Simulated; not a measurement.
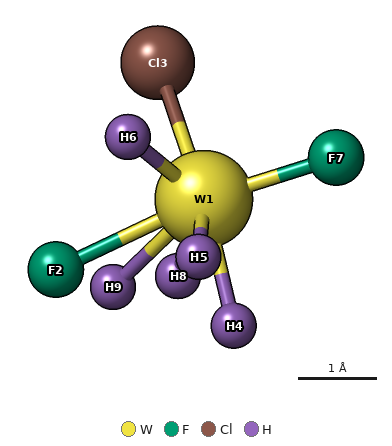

The starting structure (ball-and-stick view, seen at a tilt; atoms are numbered from 1 in the order of the input). Sticks mark near contacts.

**Molecular dynamics, with input and output: WH5ClF2 (part 1 of 3)**

- system: WH5ClF2
- method: RKS PBE/def2-SVP

It belongs to a series of runs on one base structure; here: dynamics from the highest image of the converged band. Figures and captions count atoms from 1; the log counts them from 0 in places.

The input
```yaml
crystal:
  periodic: [false, false, false]
  atoms:
    - { symbol: W, position_ang: [0.358273, 0.223668, -0.134585] }
    - { symbol: F, position_ang: [0.128029, -0.123609, 1.949419] }
    - { symbol: Cl, position_ang: [2.542427, -0.684634, -0.197067] }
    - { symbol: H, position_ang: [-0.799139, 1.427596, 0.28111] }
    - { symbol: H, position_ang: [-1.332765, 0.011321, -0.041049] }
    - { symbol: H, position_ang: [-0.110893, -1.380332, 0.045215] }
    - { symbol: F, position_ang: [0.185764, 0.599902, -1.922675] }
    - { symbol: H, position_ang: [1.202613, 1.445346, 0.980351] }
    - { symbol: H, position_ang: [0.800092, 0.881341, 1.656481] }
basis:
  gaussian: { orbitals: def2-SVP }
hamiltonian:
  xc: pbe
md:
  timestep: 0.5
  n_steps: 200
  ensemble: nve
  temperature: 300.0
  initial_velocities: maxwell_boltzmann
  seed: 6056
```

Run on 2 threads of Intel Xeon (Granite Rapids), 32 GiB of memory available, shared host.

Command:
```bash
dft run input.yaml --threads 2 --pin off --max-ram 3072MiB --backend cpu --events-out ev --progress --plain --runs-dir out
```

Output
```
Engine: dft, x86_64-unknown-linux-gnu
Functional definition: PBE
  parameter kappa = 0.804
  parameter beta = 0.06672455060314922
  exchange = pbe_x(kappa = kappa, mu = beta*pi^2/3)
  correlation = pbe_c(beta = beta)
1088 factors; their error is unknown
mean field evaluation 1: about -19843.7833 eV, gradient 4.0e1 eV
mean field evaluation 2: about -19802.1682 eV, gradient 1.6e2 eV
mean field evaluation 4: about -19846.3105 eV, gradient 1.6e1 eV
mean field evaluation 8: about -19846.7628 eV, gradient 2.0e-1 eV
mean field evaluation 16: about -19846.6972 eV, gradient 2.4e-3 eV
mean field -19846.69718194 eV, -729.3526688619 hartree, gradient 7.6e-6 eV, S^2 0.000000; 0 other end points of the search recorded, 0 dependent functions left out
the calculation of the forces begins
reference -19846.69725127 eV, -729.3526714095 hartree; 27, 27 occupied and 76, 76 virtual orbitals, 1088 factors
md step     0: t =     0.00 fs  T =   300.0 K  F+E_penalty+E_count = -19846.69718194 eV  E_kin = 0.271446 eV  conserved = -19846.42573595 eV  (31 SCF iters)
these checks for a lower state are left out or cut short: starts, cluster_reference, orbital_swaps, neighbouring_geometries, increment
1088 factors; their error is unknown
mean field -19846.69558622 eV, -729.3526102200 hartree, gradient 1.4e-5 eV, S^2 0.000000; 0 other end points of the search recorded, 0 dependent functions left out
the calculation of the forces begins
reference -19846.69565550 eV, -729.3526127661 hartree; 27, 27 occupied and 76, 76 virtual orbitals, 1088 factors
md step     1: t =     0.50 fs  T =   298.2 K  F+E_penalty+E_count = -19846.69558622 eV  E_kin = 0.269852 eV  conserved = -19846.42573408 eV  (34 SCF iters)
[... from here on the SCF iterations and repeated set-up lines of each step are left out, up to the last step ...]
md step     2: t =     1.00 fs  T =   293.2 K  F+E_penalty+E_count = -19846.69102049 eV  E_kin = 0.265300 eV  conserved = -19846.42572019 eV  (34 SCF iters)
md step     3: t =     1.50 fs  T =   285.2 K  F+E_penalty+E_count = -19846.68372353 eV  E_kin = 0.258028 eV  conserved = -19846.42569517 eV  (34 SCF iters)
md step     4: t =     2.00 fs  T =   274.6 K  F+E_penalty+E_count = -19846.67410682 eV  E_kin = 0.248445 eV  conserved = -19846.42566152 eV  (34 SCF iters)
md step     5: t =     2.50 fs  T =   262.0 K  F+E_penalty+E_count = -19846.66271627 eV  E_kin = 0.237094 eV  conserved = -19846.42562238 eV  (34 SCF iters)
md step     6: t =     3.00 fs  T =   248.2 K  F+E_penalty+E_count = -19846.65018068 eV  E_kin = 0.224599 eV  conserved = -19846.42558200 eV  (34 SCF iters)
md step     7: t =     3.50 fs  T =   233.9 K  F+E_penalty+E_count = -19846.63714883 eV  E_kin = 0.211605 eV  conserved = -19846.42554429 eV  (34 SCF iters)
md step     8: t =     4.00 fs  T =   219.6 K  F+E_penalty+E_count = -19846.62422558 eV  E_kin = 0.198712 eV  conserved = -19846.42551312 eV  (34 SCF iters)
md step     9: t =     4.50 fs  T =   206.0 K  F+E_penalty+E_count = -19846.61191189 eV  E_kin = 0.186421 eV  conserved = -19846.42549124 eV  (34 SCF iters)
md step    10: t =     5.00 fs  T =   193.5 K  F+E_penalty+E_count = -19846.60055965 eV  E_kin = 0.175079 eV  conserved = -19846.42548033 eV  (34 SCF iters)
md step    11: t =     5.50 fs  T =   182.2 K  F+E_penalty+E_count = -19846.59034672 eV  E_kin = 0.164866 eV  conserved = -19846.42548052 eV  (34 SCF iters)
md step    12: t =     6.00 fs  T =   172.2 K  F+E_penalty+E_count = -19846.58127717 eV  E_kin = 0.155787 eV  conserved = -19846.42548982 eV  (34 SCF iters)
md step    13: t =     6.50 fs  T =   163.2 K  F+E_penalty+E_count = -19846.57320921 eV  E_kin = 0.147704 eV  conserved = -19846.42550525 eV  (34 SCF iters)
md step    14: t =     7.00 fs  T =   155.1 K  F+E_penalty+E_count = -19846.56590384 eV  E_kin = 0.140381 eV  conserved = -19846.42552270 eV  (34 SCF iters)
md step    15: t =     7.50 fs  T =   147.6 K  F+E_penalty+E_count = -19846.55908830 eV  E_kin = 0.133551 eV  conserved = -19846.42553748 eV  (34 SCF iters)
md step    16: t =     8.00 fs  T =   140.3 K  F+E_penalty+E_count = -19846.55252475 eV  E_kin = 0.126978 eV  conserved = -19846.42554672 eV  (34 SCF iters)
md step    17: t =     8.50 fs  T =   133.2 K  F+E_penalty+E_count = -19846.54606645 eV  E_kin = 0.120519 eV  conserved = -19846.42554751 eV  (34 SCF iters)
md step    18: t =     9.00 fs  T =   126.2 K  F+E_penalty+E_count = -19846.53969912 eV  E_kin = 0.114160 eV  conserved = -19846.42553872 eV  (31 SCF iters)
md step    19: t =     9.50 fs  T =   119.4 K  F+E_penalty+E_count = -19846.53355602 eV  E_kin = 0.108035 eV  conserved = -19846.42552128 eV  (34 SCF iters)
md step    20: t =    10.00 fs  T =   113.2 K  F+E_penalty+E_count = -19846.52790518 eV  E_kin = 0.102408 eV  conserved = -19846.42549755 eV  (34 SCF iters)
md step    21: t =    10.50 fs  T =   107.9 K  F+E_penalty+E_count = -19846.52311312 eV  E_kin = 0.097642 eV  conserved = -19846.42547092 eV  (34 SCF iters)
md step    22: t =    11.00 fs  T =   104.1 K  F+E_penalty+E_count = -19846.51959198 eV  E_kin = 0.094147 eV  conserved = -19846.42544504 eV  (34 SCF iters)
md step    23: t =    11.50 fs  T =   102.0 K  F+E_penalty+E_count = -19846.51774058 eV  E_kin = 0.092317 eV  conserved = -19846.42542338 eV  (34 SCF iters)
md step    24: t =    12.00 fs  T =   102.2 K  F+E_penalty+E_count = -19846.51789012 eV  E_kin = 0.092481 eV  conserved = -19846.42540936 eV  (34 SCF iters)
md step    25: t =    12.50 fs  T =   104.8 K  F+E_penalty+E_count = -19846.52026001 eV  E_kin = 0.094856 eV  conserved = -19846.42540376 eV  (34 SCF iters)
md step    26: t =    13.00 fs  T =   110.0 K  F+E_penalty+E_count = -19846.52493605 eV  E_kin = 0.099530 eV  conserved = -19846.42540654 eV  (34 SCF iters)
md step    27: t =    13.50 fs  T =   117.6 K  F+E_penalty+E_count = -19846.53186602 eV  E_kin = 0.106449 eV  conserved = -19846.42541701 eV  (34 SCF iters)
md step    28: t =    14.00 fs  T =   127.6 K  F+E_penalty+E_count = -19846.54087202 eV  E_kin = 0.115438 eV  conserved = -19846.42543377 eV  (34 SCF iters)
md step    29: t =    14.50 fs  T =   139.5 K  F+E_penalty+E_count = -19846.55167554 eV  E_kin = 0.126221 eV  conserved = -19846.42545498 eV  (34 SCF iters)
md step    30: t =    15.00 fs  T =   153.0 K  F+E_penalty+E_count = -19846.56392999 eV  E_kin = 0.138451 eV  conserved = -19846.42547869 eV  (34 SCF iters)
md step    31: t =    15.50 fs  T =   167.7 K  F+E_penalty+E_count = -19846.57725602 eV  E_kin = 0.151753 eV  conserved = -19846.42550282 eV  (34 SCF iters)
md step    32: t =    16.00 fs  T =   183.2 K  F+E_penalty+E_count = -19846.59127883 eV  E_kin = 0.165753 eV  conserved = -19846.42552564 eV  (34 SCF iters)
md step    33: t =    16.50 fs  T =   199.1 K  F+E_penalty+E_count = -19846.60566563 eV  E_kin = 0.180122 eV  conserved = -19846.42554411 eV  (34 SCF iters)
md step    34: t =    17.00 fs  T =   215.1 K  F+E_penalty+E_count = -19846.62017108 eV  E_kin = 0.194616 eV  conserved = -19846.42555528 eV  (33 SCF iters)
md step    35: t =    17.50 fs  T =   231.1 K  F+E_penalty+E_count = -19846.63468625 eV  E_kin = 0.209131 eV  conserved = -19846.42555569 eV  (33 SCF iters)
md step    36: t =    18.00 fs  T =   247.3 K  F+E_penalty+E_count = -19846.64928823 eV  E_kin = 0.223745 eV  conserved = -19846.42554283 eV  (34 SCF iters)
md step    37: t =    18.50 fs  T =   263.9 K  F+E_penalty+E_count = -19846.66426887 eV  E_kin = 0.238752 eV  conserved = -19846.42551703 eV  (31 SCF iters)
md step    38: t =    19.00 fs  T =   281.4 K  F+E_penalty+E_count = -19846.68011253 eV  E_kin = 0.254628 eV  conserved = -19846.42548446 eV  (34 SCF iters)
md step    39: t =    19.50 fs  T =   300.5 K  F+E_penalty+E_count = -19846.69739246 eV  E_kin = 0.271936 eV  conserved = -19846.42545600 eV  (34 SCF iters)
md step    40: t =    20.00 fs  T =   321.8 K  F+E_penalty+E_count = -19846.71659264 eV  E_kin = 0.291148 eV  conserved = -19846.42544419 eV  (34 SCF iters)
md step    41: t =    20.50 fs  T =   345.3 K  F+E_penalty+E_count = -19846.73791024 eV  E_kin = 0.312452 eV  conserved = -19846.42545779 eV  (34 SCF iters)
md step    42: t =    21.00 fs  T =   370.9 K  F+E_penalty+E_count = -19846.76113262 eV  E_kin = 0.335638 eV  conserved = -19846.42549417 eV  (34 SCF iters)
md step    43: t =    21.50 fs  T =   398.0 K  F+E_penalty+E_count = -19846.78567943 eV  E_kin = 0.360139 eV  conserved = -19846.42554076 eV  (34 SCF iters)
md step    44: t =    22.00 fs  T =   425.8 K  F+E_penalty+E_count = -19846.81080733 eV  E_kin = 0.385228 eV  conserved = -19846.42557938 eV  (33 SCF iters)
md step    45: t =    22.50 fs  T =   453.5 K  F+E_penalty+E_count = -19846.83589214 eV  E_kin = 0.410296 eV  conserved = -19846.42559601 eV  (34 SCF iters)
md step    46: t =    23.00 fs  T =   480.8 K  F+E_penalty+E_count = -19846.86064906 eV  E_kin = 0.435062 eV  conserved = -19846.42558723 eV  (34 SCF iters)
md step    47: t =    23.50 fs  T =   508.0 K  F+E_penalty+E_count = -19846.88519160 eV  E_kin = 0.459630 eV  conserved = -19846.42556115 eV  (34 SCF iters)
md step    48: t =    24.00 fs  T =   535.3 K  F+E_penalty+E_count = -19846.90991101 eV  E_kin = 0.484377 eV  conserved = -19846.42553388 eV  (34 SCF iters)
md step    49: t =    24.50 fs  T =   563.3 K  F+E_penalty+E_count = -19846.93523357 eV  E_kin = 0.509711 eV  conserved = -19846.42552229 eV  (34 SCF iters)
md step    50: t =    25.00 fs  T =   592.2 K  F+E_penalty+E_count = -19846.96135952 eV  E_kin = 0.535822 eV  conserved = -19846.42553770 eV  (34 SCF iters)
md step    51: t =    25.50 fs  T =   621.7 K  F+E_penalty+E_count = -19846.98809141 eV  E_kin = 0.562512 eV  conserved = -19846.42557981 eV  (34 SCF iters)
md step    52: t =    26.00 fs  T =   651.2 K  F+E_penalty+E_count = -19847.01484368 eV  E_kin = 0.589210 eV  conserved = -19846.42563369 eV  (34 SCF iters)
md step    53: t =    26.50 fs  T =   679.9 K  F+E_penalty+E_count = -19847.04087536 eV  E_kin = 0.615202 eV  conserved = -19846.42567303 eV  (34 SCF iters)
md step    54: t =    27.00 fs  T =   707.3 K  F+E_penalty+E_count = -19847.06569275 eV  E_kin = 0.640022 eV  conserved = -19846.42567090 eV  (34 SCF iters)
md step    55: t =    27.50 fs  T =   733.7 K  F+E_penalty+E_count = -19847.08944334 eV  E_kin = 0.663825 eV  conserved = -19846.42561795 eV  (34 SCF iters)
md step    56: t =    28.00 fs  T =   759.8 K  F+E_penalty+E_count = -19847.11302859 eV  E_kin = 0.687492 eV  conserved = -19846.42553650 eV  (32 SCF iters)
md step    57: t =    28.50 fs  T =   787.2 K  F+E_penalty+E_count = -19847.13774252 eV  E_kin = 0.712269 eV  conserved = -19846.42547344 eV  (34 SCF iters)
md step    58: t =    29.00 fs  T =   816.8 K  F+E_penalty+E_count = -19847.16455712 eV  E_kin = 0.739087 eV  conserved = -19846.42546994 eV  (33 SCF iters)
md step    59: t =    29.50 fs  T =   848.8 K  F+E_penalty+E_count = -19847.19351723 eV  E_kin = 0.767989 eV  conserved = -19846.42552783 eV  (33 SCF iters)
md step    60: t =    30.00 fs  T =   882.1 K  F+E_penalty+E_count = -19847.22372066 eV  E_kin = 0.798113 eV  conserved = -19846.42560799 eV  (33 SCF iters)
md step    61: t =    30.50 fs  T =   915.4 K  F+E_penalty+E_count = -19847.25391246 eV  E_kin = 0.828252 eV  conserved = -19846.42566080 eV  (33 SCF iters)
md step    62: t =    31.00 fs  T =   947.8 K  F+E_penalty+E_count = -19847.28324385 eV  E_kin = 0.857583 eV  conserved = -19846.42566046 eV  (33 SCF iters)
md step    63: t =    31.50 fs  T =   979.3 K  F+E_penalty+E_count = -19847.31167918 eV  E_kin = 0.886062 eV  conserved = -19846.42561708 eV  (34 SCF iters)
md step    64: t =    32.00 fs  T =  1010.5 K  F+E_penalty+E_count = -19847.33986175 eV  E_kin = 0.914298 eV  conserved = -19846.42556327 eV  (34 SCF iters)
md step    65: t =    32.50 fs  T =  1042.3 K  F+E_penalty+E_count = -19847.36861445 eV  E_kin = 0.943080 eV  conserved = -19846.42553444 eV  (34 SCF iters)
md step    66: t =    33.00 fs  T =  1075.2 K  F+E_penalty+E_count = -19847.39838627 eV  E_kin = 0.972834 eV  conserved = -19846.42555256 eV  (34 SCF iters)
md step    67: t =    33.50 fs  T =  1108.8 K  F+E_penalty+E_count = -19847.42890677 eV  E_kin = 1.003289 eV  conserved = -19846.42561745 eV  (34 SCF iters)
md step    68: t =    34.00 fs  T =  1142.2 K  F+E_penalty+E_count = -19847.45918838 eV  E_kin = 1.033482 eV  conserved = -19846.42570604 eV  (34 SCF iters)
md step    69: t =    34.50 fs  T =  1173.8 K  F+E_penalty+E_count = -19847.48788885 eV  E_kin = 1.062109 eV  conserved = -19846.42578032 eV  (34 SCF iters)
md step    70: t =    35.00 fs  T =  1202.6 K  F+E_penalty+E_count = -19847.51390622 eV  E_kin = 1.088102 eV  conserved = -19846.42580423 eV  (32 SCF iters)
md step    71: t =    35.50 fs  T =  1228.0 K  F+E_penalty+E_count = -19847.53692792 eV  E_kin = 1.111161 eV  conserved = -19846.42576717 eV  (33 SCF iters)
md step    72: t =    36.00 fs  T =  1250.9 K  F+E_penalty+E_count = -19847.55757157 eV  E_kin = 1.131872 eV  conserved = -19846.42569972 eV  (33 SCF iters)
md step    73: t =    36.50 fs  T =  1272.3 K  F+E_penalty+E_count = -19847.57690430 eV  E_kin = 1.151245 eV  conserved = -19846.42565911 eV  (33 SCF iters)
md step    74: t =    37.00 fs  T =  1292.9 K  F+E_penalty+E_count = -19847.59556885 eV  E_kin = 1.169878 eV  conserved = -19846.42569101 eV  (33 SCF iters)
md step    75: t =    37.50 fs  T =  1312.2 K  F+E_penalty+E_count = -19847.61312884 eV  E_kin = 1.187342 eV  conserved = -19846.42578669 eV  (33 SCF iters)
md step    76: t =    38.00 fs  T =  1328.8 K  F+E_penalty+E_count = -19847.62818552 eV  E_kin = 1.202292 eV  conserved = -19846.42589395 eV  (31 SCF iters)
md step    77: t =    38.50 fs  T =  1340.8 K  F+E_penalty+E_count = -19847.63916055 eV  E_kin = 1.213203 eV  conserved = -19846.42595746 eV  (33 SCF iters)
md step    78: t =    39.00 fs  T =  1347.4 K  F+E_penalty+E_count = -19847.64513629 eV  E_kin = 1.219180 eV  conserved = -19846.42595643 eV  (33 SCF iters)
md step    79: t =    39.50 fs  T =  1348.6 K  F+E_penalty+E_count = -19847.64618702 eV  E_kin = 1.220277 eV  conserved = -19846.42591024 eV  (33 SCF iters)
md step    80: t =    40.00 fs  T =  1345.3 K  F+E_penalty+E_count = -19847.64309853 eV  E_kin = 1.217240 eV  conserved = -19846.42585811 eV  (34 SCF iters)
md step    81: t =    40.50 fs  T =  1338.3 K  F+E_penalty+E_count = -19847.63676055 eV  E_kin = 1.210924 eV  conserved = -19846.42583620 eV  (34 SCF iters)
md step    82: t =    41.00 fs  T =  1328.2 K  F+E_penalty+E_count = -19847.62759820 eV  E_kin = 1.201737 eV  conserved = -19846.42586103 eV  (34 SCF iters)
md step    83: t =    41.50 fs  T =  1314.5 K  F+E_penalty+E_count = -19847.61530488 eV  E_kin = 1.189381 eV  conserved = -19846.42592385 eV  (34 SCF iters)
md step    84: t =    42.00 fs  T =  1296.4 K  F+E_penalty+E_count = -19847.59898055 eV  E_kin = 1.172987 eV  conserved = -19846.42599306 eV  (34 SCF iters)
md step    85: t =    42.50 fs  T =  1272.8 K  F+E_penalty+E_count = -19847.57763574 eV  E_kin = 1.151611 eV  conserved = -19846.42602472 eV  (34 SCF iters)
md step    86: t =    43.00 fs  T =  1243.2 K  F+E_penalty+E_count = -19847.55086994 eV  E_kin = 1.124884 eV  conserved = -19846.42598559 eV  (34 SCF iters)
md step    87: t =    43.50 fs  T =  1208.5 K  F+E_penalty+E_count = -19847.51937396 eV  E_kin = 1.093497 eV  conserved = -19846.42587707 eV  (34 SCF iters)
md step    88: t =    44.00 fs  T =  1170.6 K  F+E_penalty+E_count = -19847.48489031 eV  E_kin = 1.059146 eV  conserved = -19846.42574396 eV  (34 SCF iters)
md step    89: t =    44.50 fs  T =  1131.6 K  F+E_penalty+E_count = -19847.44952775 eV  E_kin = 1.023880 eV  conserved = -19846.42564772 eV  (34 SCF iters)
md step    90: t =    45.00 fs  T =  1093.3 K  F+E_penalty+E_count = -19847.41483464 eV  E_kin = 0.989213 eV  conserved = -19846.42562145 eV  (34 SCF iters)
md step    91: t =    45.50 fs  T =  1056.2 K  F+E_penalty+E_count = -19847.38131766 eV  E_kin = 0.955676 eV  conserved = -19846.42564130 eV  (34 SCF iters)
md step    92: t =    46.00 fs  T =  1020.2 K  F+E_penalty+E_count = -19847.34879019 eV  E_kin = 0.923140 eV  conserved = -19846.42564982 eV  (34 SCF iters)
md step    93: t =    46.50 fs  T =   985.4 K  F+E_penalty+E_count = -19847.31722319 eV  E_kin = 0.891620 eV  conserved = -19846.42560366 eV  (34 SCF iters)
md step    94: t =    47.00 fs  T =   952.6 K  F+E_penalty+E_count = -19847.28740558 eV  E_kin = 0.861904 eV  conserved = -19846.42550115 eV  (34 SCF iters)
md step    95: t =    47.50 fs  T =   923.5 K  F+E_penalty+E_count = -19847.26098198 eV  E_kin = 0.835605 eV  conserved = -19846.42537649 eV  (30 SCF iters)
md step    96: t =    48.00 fs  T =   900.4 K  F+E_penalty+E_count = -19847.23993601 eV  E_kin = 0.814661 eV  conserved = -19846.42527506 eV  (34 SCF iters)
md step    97: t =    48.50 fs  T =   884.9 K  F+E_penalty+E_count = -19847.22588290 eV  E_kin = 0.800652 eV  conserved = -19846.42523097 eV  (34 SCF iters)
md step    98: t =    49.00 fs  T =   877.8 K  F+E_penalty+E_count = -19847.21952950 eV  E_kin = 0.794275 eV  conserved = -19846.42525451 eV  (34 SCF iters)
md step    99: t =    49.50 fs  T =   878.8 K  F+E_penalty+E_count = -19847.22051223 eV  E_kin = 0.795184 eV  conserved = -19846.42532864 eV  (34 SCF iters)
md step   100: t =    50.00 fs  T =   886.6 K  F+E_penalty+E_count = -19847.22766772 eV  E_kin = 0.802252 eV  conserved = -19846.42541555 eV  (34 SCF iters)
md step   101: t =    50.50 fs  T =   899.8 K  F+E_penalty+E_count = -19847.23963369 eV  E_kin = 0.814162 eV  conserved = -19846.42547148 eV  (34 SCF iters)
md step   102: t =    51.00 fs  T =   917.4 K  F+E_penalty+E_count = -19847.25552143 eV  E_kin = 0.830049 eV  conserved = -19846.42547288 eV  (34 SCF iters)
md step   103: t =    51.50 fs  T =   939.2 K  F+E_penalty+E_count = -19847.27526805 eV  E_kin = 0.849831 eV  conserved = -19846.42543705 eV  (34 SCF iters)
md step   104: t =    52.00 fs  T =   965.9 K  F+E_penalty+E_count = -19847.29936218 eV  E_kin = 0.873944 eV  conserved = -19846.42541770 eV  (35 SCF iters)
md step   105: t =    52.50 fs  T =   997.5 K  F+E_penalty+E_count = -19847.32803134 eV  E_kin = 0.902564 eV  conserved = -19846.42546766 eV  (35 SCF iters)
md step   106: t =    53.00 fs  T =  1033.2 K  F+E_penalty+E_count = -19847.36046810 eV  E_kin = 0.934876 eV  conserved = -19846.42559217 eV  (34 SCF iters)
md step   107: t =    53.50 fs  T =  1070.9 K  F+E_penalty+E_count = -19847.39475446 eV  E_kin = 0.969012 eV  conserved = -19846.42574205 eV  (33 SCF iters)
```

Time and hardware: the PBE/def2-SVP dynamics run behind this (9 atoms in its input) took 3.7 min of wall time on 2 threads of Intel Xeon 6975P-C (Granite Rapids). The machine was shared, and the program was a development build.
